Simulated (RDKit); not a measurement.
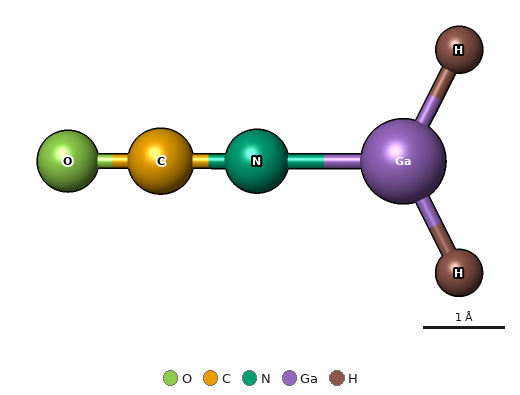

**Figure 1.** The structure as given in the input (ball-and-stick view, seen on its broad side). Sticks mark near contacts.

# Property calculation of CH2GaNO

CH2GaNO, computed with EHT (RDKit 2026.09.1).

The geometry comes from this level: GFN2-xTB.

The input (job.py):
```python
import json
import numpy as np
from rdkit import Chem
from rdkit.Chem import AllChem
from rdkit.Chem import rdDetermineBonds
from rdkit.Chem import rdEHTTools

m = Chem.MolFromXYZFile("mol.xyz")
symbols = [a.GetSymbol() for a in m.GetAtoms()]
start = m.GetConformer().GetPositions().copy()

ok, res = rdEHTTools.RunMol(m, keepOverlapAndHamiltonianMatrices=True)
if not ok:
    raise RuntimeError("the extended Hueckel run failed")
eps = np.array(res.GetOrbitalEnergies())
nel = res.numElectrons
homo = (nel + 1) // 2 - 1
print(f"{res.numOrbitals} orbitals, {nel} valence electrons, sum of one-electron energies {res.totalEnergy:.4f} eV")
for i in range(max(0, homo - 3), min(len(eps), homo + 6)):
    print(f"{i + 1:4d} {eps[i]:10.4f} eV", "(HOMO)" if i == homo else "(LUMO)" if i == homo + 1 else "")
q = np.array(res.GetAtomicCharges())
print("Mulliken charges:", " ".join(f"{a}{i + 1}={c:+.3f}" for i, (a, c) in enumerate(zip(symbols, q))))
op = res.GetReducedOverlapPopulationMatrix()
pairs = [(k, i, op[i * (i + 1) // 2 + k]) for i in range(len(symbols)) for k in range(i) if abs(op[i * (i + 1) // 2 + k]) > 0.1]
print("reduced overlap populations above 0.1")
for k, i, p in pairs:
    print(f"  {symbols[k]}{k + 1}-{symbols[i]}{i + 1} {p:7.3f}")
json.dump(dict(symbols=symbols, start=start.tolist(), energy=res.totalEnergy * 23.060548, homo=eps[homo], lumo=eps[homo + 1] if homo + 1 < len(eps) else None, orbital_energies=eps.round(4).tolist(), charges_mulliken=q.tolist(), bond_orders=[[k + 1, i + 1, round(p, 4)] for k, i, p in pairs], nel=nel), open("results.json", "w"))
```

File mol.xyz:
```
6

O      0.509780    -2.835730     0.341950
C      0.311590    -1.706490     0.207260
N      0.107820    -0.535810     0.067570
Ga    -0.226170     1.240760    -0.150480
H     -0.027540     1.814300    -1.571240
H     -0.675470     2.022970     1.104940
```

Hardware: 1 thread of Intel Xeon (Sapphire Rapids), 64 GiB of memory available, shared host.

Launch command:
```bash
python job.py
```

Log:
```
18 orbitals, 20 valence electrons, sum of one-electron energies -376.2858 eV
   7   -14.7248 eV
   8   -14.5651 eV
   9   -13.9335 eV
  10   -13.7788 eV (HOMO)
  11    -7.4516 eV (LUMO)
  12    -6.9136 eV
  13    -5.5834 eV
  14     4.9682 eV
  15    10.5072 eV
Mulliken charges: O1=-0.868 C2=+1.166 N3=-0.823 Ga4=+1.169 H5=-0.322 H6=-0.322
reduced overlap populations above 0.1
  O1-C2   1.123
  C2-N3   1.468
  N3-Ga4   0.557
  Ga4-H5   0.684
  Ga4-H6   0.683
```

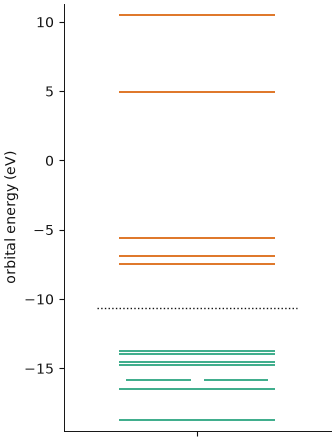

**Figure 2.** Orbital energies near the frontier; the dotted line parts filled from empty levels, and levels within 0.02 eV of each other stand side by side. Highest filled −13.78 eV, lowest empty −7.45 eV, 6.33 eV apart.

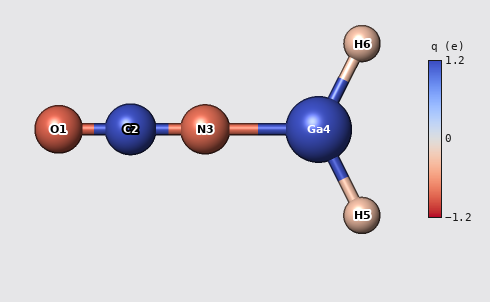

**Figure 3.** Mulliken charges, as the colour of each atom (ball-and-stick view, seen on its broad side; atoms are numbered from 1 in the order of the input). By element: O −0.87, C +1.17, N −0.82, Ga +1.17 and H −0.32 e.

Summary:

- outcome: converged
- total energy: −13.828248 hartree
- HOMO: −13.78 eV
- LUMO: −7.45 eV
- peak memory: 0.073 GiB

Run time: the RDKit run behind this (6 atoms in its input) took 0.16 s of wall time on one thread of Intel Xeon Platinum 8488C (Sapphire Rapids). The machine was shared with other jobs.
